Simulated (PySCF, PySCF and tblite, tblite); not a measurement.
# C₄H₁₁NSi: a path driven as pyramidal inversion, and NMR exchange

How fast is pyramidal inversion in C₄H₁₁NSi (`[SiH3]C[C@@H]1CCN1`), and when do the exchanging lines merge?

Programs: PySCF 2.14.0 with density-fitted response routines of our own, and tblite 0.8.0. All values are computed, except where a source is named. Atoms count from 0 throughout.

## 1. The starting structure

17 atoms, charge 0, multiplicity 1; geometry from: force field or distance geometry start.

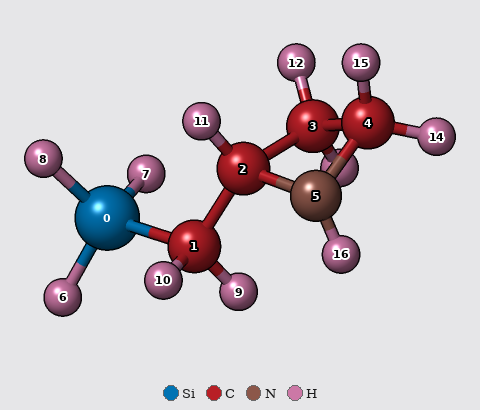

The starting geometry (silicon blue, carbon red, nitrogen brown, hydrogen pink), atoms numbered.

## 2. GFN2-xTB relaxation, start minimum

What the job is given:

```
{"job": {"xc": "GFN2-xTB", "basis": "xTB", "kind": "relax"}, "charge": 0, "multiplicity": 1}
Si     2.504300    -0.262700     0.170000
C      0.948300     0.044900    -0.856500
C     -0.230800     0.548700    -0.043700
C     -1.032200    -0.445900     0.814600
C     -2.275100     0.255600     0.277000
N     -1.467400     0.682600    -0.898100
H      3.597200    -0.738200    -0.705300
H      2.228700    -1.283600     1.211300
H      2.926400     0.990600     0.843800
H      0.693700    -0.893400    -1.360400
H      1.204200     0.769200    -1.626100
H     -0.020400     1.489500     0.480300
H     -0.885700    -0.380600     1.913100
H     -0.942000    -1.502300     0.510200
H     -3.126300    -0.379500     0.030800
H     -2.630500     1.095900     0.894400
H     -1.499500     0.021200    -1.665400
```

Command:

```console
> OMP_NUM_THREADS=1 python ens_run.py task.json out
```

One launch serves the whole session.

Standard output:

```text
step      E/eV     max force
  0    -511.09836    1.899
  1    -511.21976    0.787
  2    -511.27211    0.630
  3    -511.29789    0.292
  4    -511.30281    0.171
  5    -511.30627    0.155
  6    -511.30972    0.177
  7    -511.31346    0.172
  8    -511.31684    0.161
  9    -511.32018    0.184
 10    -511.32351    0.186
 11    -511.32693    0.158
 12    -511.33061    0.151
 13    -511.33445    0.160
 14    -511.33808    0.162
 15    -511.34160    0.171
 16    -511.34549    0.162
 17    -511.34973    0.143
 18    -511.35346    0.131
 19    -511.35603    0.142
 20    -511.35776    0.110
 21    -511.35934    0.108
 22    -511.36124    0.130
 23    -511.36349    0.131
 24    -511.36605    0.177
 25    -511.36896    0.181
 26    -511.37201    0.146
 27    -511.37449    0.101
 28    -511.37578    0.115
 29    -511.37688    0.095
 30    -511.37771    0.072
 31    -511.37915    0.073
 32    -511.37980    0.088
 33    -511.38080    0.075
 34    -511.38152    0.054
 35    -511.38241    0.068
 36    -511.38341    0.084
 37    -511.38482    0.110
 38    -511.38665    0.115
 39    -511.38876    0.114
 40    -511.39081    0.119
 41    -511.39289    0.127
 42    -511.39536    0.141
 43    -511.39727    0.165
 44    -511.39981    0.260
 45    -511.40373    0.129
 46    -511.40671    0.078
 47    -511.40981    0.143
 48    -511.41191    0.163
 49    -511.41516    0.128
 50    -511.41783    0.109
 51    -511.41972    0.138
 52    -511.42146    0.132
 53    -511.42317    0.141
 54    -511.42503    0.087
 55    -511.42631    0.065
 56    -511.42686    0.067
 57    -511.42764    0.063
 58    -511.42833    0.066
 59    -511.42884    0.059
 60    -511.42916    0.048
 61    -511.42942    0.064
 62    -511.42975    0.052
 63    -511.43006    0.040
 64    -511.43021    0.029
 65    -511.43030    0.027
 66    -511.43039    0.021
 67    -511.43053    0.022
 68    -511.43065    0.021
 69    -511.43072    0.013
 70    -511.43075    0.012
 71    -511.43077    0.012
 72    -511.43080    0.010
 73    -511.43082    0.011
 74    -511.43084    0.009
 75    -511.43085    0.008
 76    -511.43086    0.007
 77    -511.43088    0.006
 78    -511.43088    0.006
 79    -511.43089    0.004
 80    -511.43089    0.004
 81    -511.43089    0.004
 82    -511.43090    0.004
 83    -511.43090    0.005
 84    -511.43090    0.004
 85    -511.43091    0.005
 86    -511.43091    0.006
 87    -511.43092    0.006
 88    -511.43092    0.007
 89    -511.43093    0.006
 90    -511.43094    0.006
 91    -511.43095    0.006
 92    -511.43096    0.010
 93    -511.43097    0.010
 94    -511.43099    0.008
 95    -511.43100    0.008
 96    -511.43101    0.009
 97    -511.43103    0.009
 98    -511.43105    0.012
 99    -511.43108    0.014
100    -511.43113    0.012
101    -511.43116    0.012
102    -511.43119    0.013
103    -511.43122    0.014
104    -511.43126    0.013
105    -511.43128    0.011
106    -511.43129    0.007
107    -511.43130    0.007
108    -511.43131    0.006
109    -511.43131    0.004
110    -511.43131    0.004
111    -511.43131    0.003
112    -511.43131    0.002
```

The energy fell by 0.333 eV, and the atoms moved 0.55 Å (root mean square).

## 3. Relaxed scan, inversion

What the job is given:

```
{"job": {"xc": "GFN2-xTB", "basis": "xTB", "coordinate": [["t", [16, 4, 2, 5], 0.3333333333333333], ["t", [4, 2, 16, 5], 0.3333333333333333], ["t", [2, 16, 4, 5], 0.3333333333333333]], "kind": "drive"}, "charge": 0, "multiplicity": 1}
Si     2.420245    -0.436300     0.104534
C      0.826230     0.008455    -0.831278
C     -0.209867     0.709237     0.035348
C     -0.948139    -0.203148     1.028687
C     -2.167908    -0.072467     0.108730
N     -1.493804     1.005113    -0.618220
H      3.348978    -1.067694    -0.835330
H      2.129373    -1.368867     1.195266
H      3.014152     0.784679     0.650120
H      0.378894    -0.891309    -1.261834
H      1.073635     0.665733    -1.669427
H      0.223120     1.617680     0.469625
H     -1.091525     0.239799     2.010061
H     -0.540255    -1.205337     1.134175
H     -2.373691    -0.975445    -0.477311
H     -3.096176     0.262914     0.576874
H     -1.500261     0.938988    -1.629930
```

Standard output:

```text
point  coordinate     E/eV
  0     29.300     -511.38768
  1     20.000     -511.30121
  2     10.200     -511.22718
  3      0.000     -511.20324
  4    -10.000     -511.22720
  5    -20.000     -511.30413
  6    -29.200     -511.38591
  7    -37.400     -511.42205
```

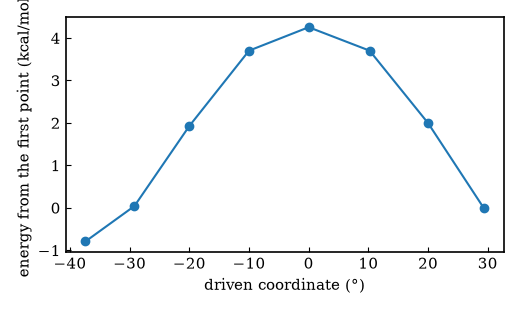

Energy along the scan.

## 4. Nudged elastic band, leg 1

Changed since step 3:

```diff
@@ -1,2 +1,2 @@
-{"job": {"xc": "GFN2-xTB", "basis": "xTB", "coordinate": [["t", [16, 4, 2, 5], 0.3333333333333333], ["t", [4, 2, 16, 5], 0.3333333333333333], ["t", [2, 16, 4, 5], 0.3333333333333333]], "kind": "drive"}, "charge": 0, "multiplicity": 1}
+{"job": {"xc": "GFN2-xTB", "basis": "xTB", "kind": "neb"}, "charge": 0, "multiplicity": 1}
 Si     2.420245    -0.436300     0.104534
```

Standard output:

```text
image   E - E0 / eV
  0       0.0000
  1       0.0416
  2       0.2290
  3       0.0872
  4       0.0208
  5       0.0097
  6       0.0058
```

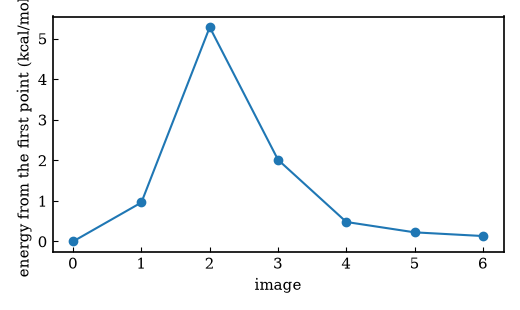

Energy along the band.

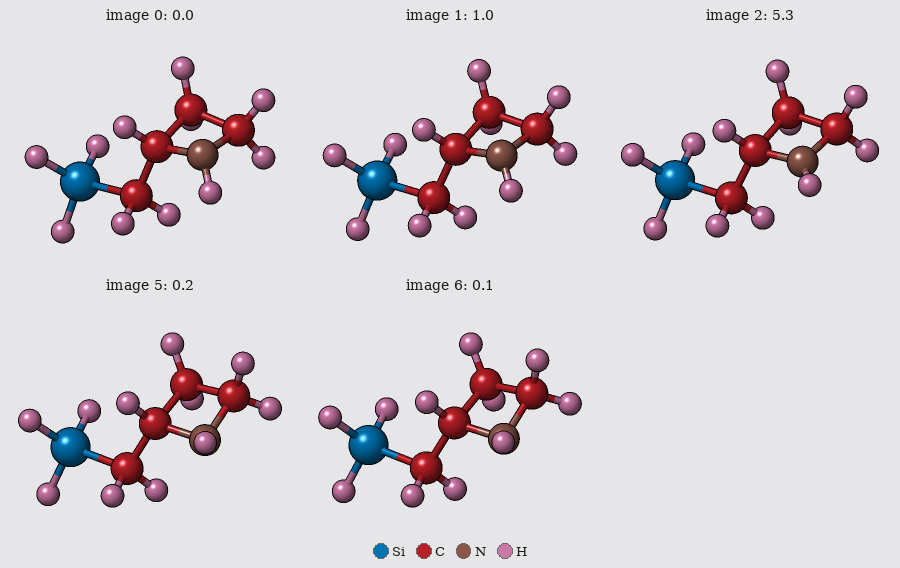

Images along the band, with energies in kcal/mol.

## 5. Saddle search, leg 1

What the job is given:

```
{"job": {"xc": "GFN2-xTB", "basis": "xTB", "kind": "saddle"}, "charge": 0, "multiplicity": 1}
Si     2.451967    -0.417322     0.153200
C      0.894710    -0.022923    -0.857498
C     -0.210622     0.650371    -0.048842
C     -0.934978    -0.245857     0.976106
C     -2.211771    -0.077626     0.135518
N     -1.464905     0.778318    -0.736344
H      3.437949    -1.045370    -0.728847
H      2.134261    -1.333543     1.250797
H      3.007309     0.820239     0.705030
H      0.484752    -0.933272    -1.299796
H      1.154060     0.634967    -1.690737
H      0.169683     1.596664     0.370821
H     -0.996625     0.172799     1.977416
H     -0.556963    -1.263113     1.026480
H     -2.583854    -1.000875    -0.332967
H     -3.048307     0.406504     0.658865
H     -1.726667     1.280037    -1.559202
```

Standard output:

```text
step      E/eV     max force
  0    -511.20233   0.0963
  1    -511.20400   0.0568
  2    -511.20420   0.0070
  3    -511.20419   0.0067
  4    -511.20422   0.0033
lowest wavenumbers (cm-1): -611.3 74.1 105.4 135.4 186.7 344.2
```

Point group C1; 1 imaginary mode, 611i cm⁻¹, carried by H16, N5. Steps downhill from it reached both ends.

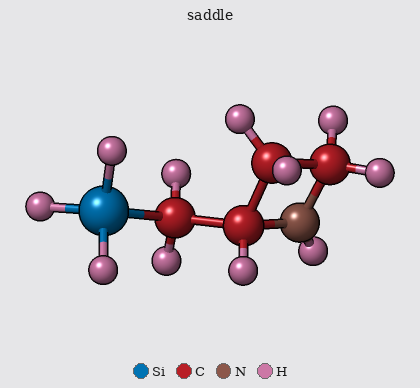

The saddle point.

## 6. Shieldings, start: PBE0/pcSseg-1 in tetrahydrofuran

What the job is given:

```
{"job": {"kind": "nmr", "xc": "PBE0", "basis": "pcSseg-1", "solvent": "tetrahydrofuran", "pop": false}, "charge": 0, "multiplicity": 1}
Si     2.420245    -0.436300     0.104534
C      0.826230     0.008455    -0.831278
C     -0.209867     0.709237     0.035348
C     -0.948139    -0.203148     1.028687
C     -2.167908    -0.072467     0.108730
N     -1.493804     1.005113    -0.618220
H      3.348978    -1.067694    -0.835330
H      2.129373    -1.368867     1.195266
H      3.014152     0.784679     0.650120
H      0.378894    -0.891309    -1.261834
H      1.073635     0.665733    -1.669427
H      0.223120     1.617680     0.469625
H     -1.091525     0.239799     2.010061
H     -0.540255    -1.205337     1.134175
H     -2.373691    -0.975445    -0.477311
H     -3.096176     0.262914     0.576874
H     -1.500261     0.938988    -1.629930
```

Standard output:

```text
coarse grid: 13856 points
cycle   1  E = -502.7580788315  dE =  5.352e-01  |g| = 3.817e-01  |ddm| = 3.548e+00
cycle   2  E = -502.7507867948  dE =  7.292e-03  |g| = 4.301e-01  |ddm| = 7.647e-01
cycle   3  E = -502.7953431893  dE = -4.456e-02  |g| = 4.308e-02  |ddm| = 4.096e-01
cycle   4  E = -502.7956622960  dE = -3.191e-04  |g| = 1.629e-02  |ddm| = 4.428e-02
cycle   5  E = -502.7957127609  dE = -5.046e-05  |g| = 6.057e-03  |ddm| = 1.667e-02
cycle   6  E = -502.7957206557  dE = -7.895e-06  |g| = 8.645e-04  |ddm| = 5.428e-03
final grid: 126848 points
cycle   7  E = -502.8306993257  dE = -3.331e-05  |g| = 8.426e-03  |ddm| = 2.860e-02
cycle   8  E = -502.8306901197  dE =  9.206e-06  |g| = 1.044e-02  |ddm| = 1.776e-02
cycle   9  E = -502.8307177503  dE = -2.763e-05  |g| = 3.907e-04  |ddm| = 9.665e-03
cycle  10  E = -502.8307177767  dE = -2.631e-08  |g| = 1.471e-04  |ddm| = 4.419e-04
cycle  11  E = -502.8307177815  dE = -4.797e-09  |g| = 4.042e-05  |ddm| = 1.385e-04
cycle  12  E = -502.8307177818  dE = -3.695e-10  |g| = 5.624e-06  |ddm| = 4.082e-05
converged SCF energy = -502.8307177818

GIAO shielding tensors (ppm)
atom      isotropic    diamagn.    paramagn.     s11        s22        s33       span
  0 Si     428.565     879.582    -451.017    404.764    414.129    466.802     62.038
  1 C      166.476     252.409     -85.933    150.162    160.898    188.368     38.206
  2 C      127.118     245.883    -118.765    109.401    115.878    156.075     46.674
  3 C      160.264     249.789     -89.525    143.677    156.028    181.085     37.408
  4 C      141.170     248.165    -106.995    119.522    129.927    174.062     54.539
  5 N      215.256     324.795    -109.540    163.680    216.476    265.611    101.931
  6 H       27.986      28.472      -0.486     24.677     25.623     33.658      8.981
  7 H       28.035      29.196      -1.160     24.366     27.272     32.468      8.102
  8 H       28.156      29.089      -0.933     24.755     26.191     33.522      8.766
  9 H       30.423      32.373      -1.950     26.645     29.805     34.821      8.176
 10 H       30.528      31.388      -0.859     25.973     29.038     36.573     10.600
 11 H       27.874      32.314      -4.440     22.999     28.761     31.863      8.863
 12 H       29.122      30.737      -1.615     25.933     27.147     34.287      8.353
 13 H       29.973      31.657      -1.684     26.771     29.038     34.108      7.337
 14 H       27.790      30.208      -2.419     24.945     25.664     32.760      7.814
 15 H       28.050      28.703      -0.653     24.424     25.545     34.183      9.759
 16 H       31.027      34.148      -3.121     24.948     29.179     38.953     14.004
```

It took 22 s on 1 thread of Arm Neoverse V1, shared host; peak memory 0.88 GiB.

In short: HOMO -6.30 eV, LUMO 1.03 eV; dipole 1.51 D.

## 7. Shieldings, saddle of leg 1: PBE0/pcSseg-1 in tetrahydrofuran

What the job is given:

```
{"job": {"kind": "nmr", "xc": "PBE0", "basis": "pcSseg-1", "solvent": "tetrahydrofuran", "pop": false}, "charge": 0, "multiplicity": 1}
Si     2.458695    -0.401275     0.160566
C      0.901899    -0.040662    -0.864711
C     -0.210990     0.628175    -0.062898
C     -0.938084    -0.264627     0.962557
C     -2.227539    -0.049386     0.152469
N     -1.465980     0.764507    -0.746997
H      3.480314    -0.981642    -0.713502
H      2.154500    -1.343376     1.239710
H      2.964537     0.845295     0.739379
H      0.509996    -0.961353    -1.301934
H      1.159801     0.613593    -1.701052
H      0.169664     1.573520     0.359485
H     -0.965091     0.130270     1.974230
H     -0.585603    -1.292262     0.980394
H     -2.655644    -0.959726    -0.291773
H     -3.026567     0.481182     0.690071
H     -1.723907     1.257768    -1.575992
```

Standard output:

```text
coarse grid: 13856 points
cycle   1  E = -502.7471035789  dE =  5.980e-01  |g| = 3.955e-01  |ddm| = 3.567e+00
cycle   2  E = -502.7335761827  dE =  1.353e-02  |g| = 4.720e-01  |ddm| = 7.800e-01
cycle   3  E = -502.7867778133  dE = -5.320e-02  |g| = 3.620e-02  |ddm| = 4.465e-01
cycle   4  E = -502.7869640839  dE = -1.863e-04  |g| = 2.033e-02  |ddm| = 4.243e-02
cycle   5  E = -502.7870515491  dE = -8.747e-05  |g| = 4.159e-03  |ddm| = 1.869e-02
cycle   6  E = -502.7870551053  dE = -3.556e-06  |g| = 9.199e-04  |ddm| = 4.031e-03
final grid: 126848 points
cycle   7  E = -502.8217735762  dE = -3.150e-05  |g| = 8.131e-03  |ddm| = 2.777e-02
cycle   8  E = -502.8217648995  dE =  8.677e-06  |g| = 1.012e-02  |ddm| = 1.691e-02
cycle   9  E = -502.8217908089  dE = -2.591e-05  |g| = 4.011e-04  |ddm| = 9.229e-03
cycle  10  E = -502.8217908351  dE = -2.624e-08  |g| = 1.793e-04  |ddm| = 4.456e-04
cycle  11  E = -502.8217908418  dE = -6.649e-09  |g| = 4.198e-05  |ddm| = 1.533e-04
cycle  12  E = -502.8217908421  dE = -3.291e-10  |g| = 1.235e-05  |ddm| = 4.917e-05
converged SCF energy = -502.8217908421

GIAO shielding tensors (ppm)
atom      isotropic    diamagn.    paramagn.     s11        s22        s33       span
  0 Si     430.897     879.476    -448.579    408.196    415.956    468.540     60.344
  1 C      163.042     251.254     -88.212    146.723    153.915    188.488     41.765
  2 C      125.011     244.245    -119.234    105.750    116.945    152.337     46.587
  3 C      158.966     250.161     -91.194    143.368    153.919    179.611     36.243
  4 C      139.270     245.177    -105.907    121.820    127.287    168.704     46.884
  5 N      235.817     325.334     -89.517    165.691    234.987    306.773    141.082
  6 H       28.046      28.395      -0.349     24.771     25.609     33.759      8.988
  7 H       28.083      29.117      -1.034     24.466     27.295     32.487      8.021
  8 H       28.161      29.074      -0.912     24.782     26.306     33.397      8.615
  9 H       30.618      31.761      -1.143     27.376     29.669     34.809      7.433
 10 H       30.462      31.068      -0.606     26.229     29.172     35.985      9.756
 11 H       27.366      31.804      -4.438     22.595     28.458     31.044      8.449
 12 H       29.198      30.489      -1.291     25.948     27.348     34.297      8.349
 13 H       29.841      31.524      -1.683     26.991     29.014     33.518      6.527
 14 H       27.573      28.832      -1.260     23.888     25.210     33.620      9.732
 15 H       27.582      28.207      -0.625     24.017     25.179     33.549      9.531
 16 H       31.116      34.360      -3.244     23.246     28.582     41.521     18.275
```

It took 27 s on 1 thread of Arm Neoverse V1, shared host; peak memory 0.83 GiB.

Key values: HOMO -5.65 eV, LUMO 1.13 eV; dipole 0.89 D.

The fields below are evaluated on a grid from the run's orbitals.

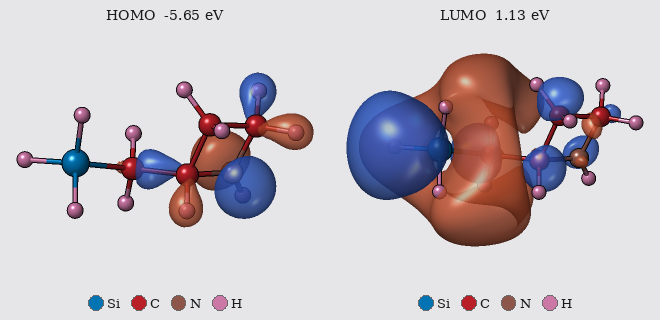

PBE0/pcSseg-1 orbitals near the gap, drawn at the value that encloses 70 % of each; the two colours are the two signs.

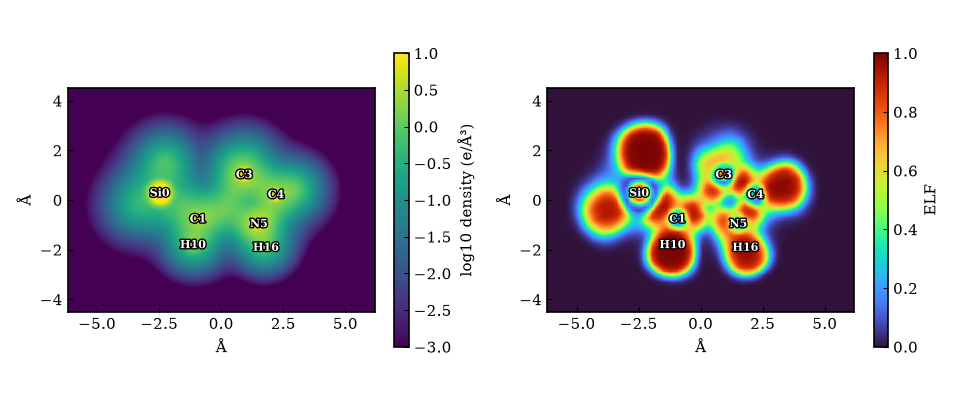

Density (left) and ELF (right) in a plane through or near 7 of the atoms.

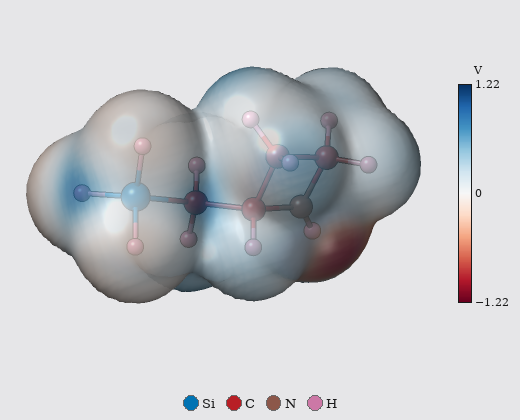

Electrostatic potential on the surface of density 0.002 e/bohr³; red is low, blue high. It runs from -0.76 V near N5 to 1.22 V near H16.

## 8. Shieldings, end: PBE0/pcSseg-1 in tetrahydrofuran

What the job is given:

```
{"job": {"kind": "nmr", "xc": "PBE0", "basis": "pcSseg-1", "solvent": "tetrahydrofuran", "pop": false}, "charge": 0, "multiplicity": 1}
Si     2.468730    -0.340140     0.198488
C      0.942954    -0.078792    -0.901848
C     -0.235437     0.516923    -0.154820
C     -0.932962    -0.364197     0.894237
C     -2.247809     0.010261     0.200324
N     -1.482920     0.531509    -0.932481
H      3.549623    -0.891361    -0.620082
H      2.159179    -1.264399     1.291333
H      2.892608     0.942686     0.766837
H      0.622105    -1.022741    -1.344909
H      1.194095     0.582637    -1.733801
H      0.040519     1.500034     0.255133
H     -0.827749    -0.059108     1.931923
H     -0.680281    -1.415912     0.791438
H     -2.909639    -0.812251    -0.080572
H     -2.825380     0.760812     0.753091
H     -1.777591     1.422464    -1.314406
```

Standard output:

```text
coarse grid: 13856 points
cycle   1  E = -502.7585837282  dE =  5.397e-01  |g| = 3.886e-01  |ddm| = 3.557e+00
cycle   2  E = -502.7492090976  dE =  9.375e-03  |g| = 4.451e-01  |ddm| = 7.897e-01
cycle   3  E = -502.7972410572  dE = -4.803e-02  |g| = 4.205e-02  |ddm| = 4.379e-01
cycle   4  E = -502.7975271653  dE = -2.861e-04  |g| = 1.895e-02  |ddm| = 4.333e-02
cycle   5  E = -502.7975999460  dE = -7.278e-05  |g| = 5.177e-03  |ddm| = 1.835e-02
cycle   6  E = -502.7976055509  dE = -5.605e-06  |g| = 9.710e-04  |ddm| = 4.740e-03
final grid: 126848 points
cycle   7  E = -502.8323978793  dE = -3.448e-05  |g| = 8.307e-03  |ddm| = 2.901e-02
cycle   8  E = -502.8323891417  dE =  8.738e-06  |g| = 1.025e-02  |ddm| = 1.717e-02
cycle   9  E = -502.8324158857  dE = -2.674e-05  |g| = 4.177e-04  |ddm| = 9.411e-03
cycle  10  E = -502.8324159157  dE = -3.005e-08  |g| = 1.657e-04  |ddm| = 4.769e-04
cycle  11  E = -502.8324159218  dE = -6.083e-09  |g| = 4.090e-05  |ddm| = 1.496e-04
cycle  12  E = -502.8324159221  dE = -3.536e-10  |g| = 8.293e-06  |ddm| = 4.105e-05
converged SCF energy = -502.8324159221

GIAO shielding tensors (ppm)
atom      isotropic    diamagn.    paramagn.     s11        s22        s33       span
  0 Si     429.934     879.432    -449.498    405.558    415.950    468.294     62.735
  1 C      162.652     250.517     -87.865    144.716    154.148    189.094     44.378
  2 C      127.552     246.442    -118.890    100.497    127.387    154.773     54.277
  3 C      158.375     249.243     -90.868    143.890    150.472    180.761     36.871
  4 C      142.759     247.850    -105.091    119.892    137.340    171.047     51.155
  5 N      212.732     321.752    -109.020    172.786    199.750    265.661     92.875
  6 H       28.022      28.353      -0.331     24.691     25.540     33.835      9.145
  7 H       28.069      29.171      -1.102     24.441     27.368     32.397      7.956
  8 H       28.155      29.132      -0.977     24.740     26.340     33.384      8.644
  9 H       30.591      31.451      -0.860     27.110     29.872     34.792      7.682
 10 H       30.401      30.705      -0.304     26.157     28.781     36.267     10.110
 11 H       27.674      32.773      -5.099     24.012     28.887     30.122      6.110
 12 H       29.450      30.880      -1.430     26.118     27.634     34.598      8.480
 13 H       29.801      31.616      -1.815     27.129     29.077     33.197      6.068
 14 H       28.236      28.806      -0.570     24.448     25.448     34.811     10.363
 15 H       27.934      29.512      -1.579     25.011     25.790     33.000      7.989
 16 H       30.220      33.061      -2.841     23.769     27.643     39.247     15.478
```

Run time: 21 s. Hardware: 1 thread of Arm Neoverse V1, shared host; peak memory 0.86 GiB.

Key values: HOMO -6.40 eV, LUMO 1.11 eV; dipole 1.53 D.

(Continued in part 2 of 2.)
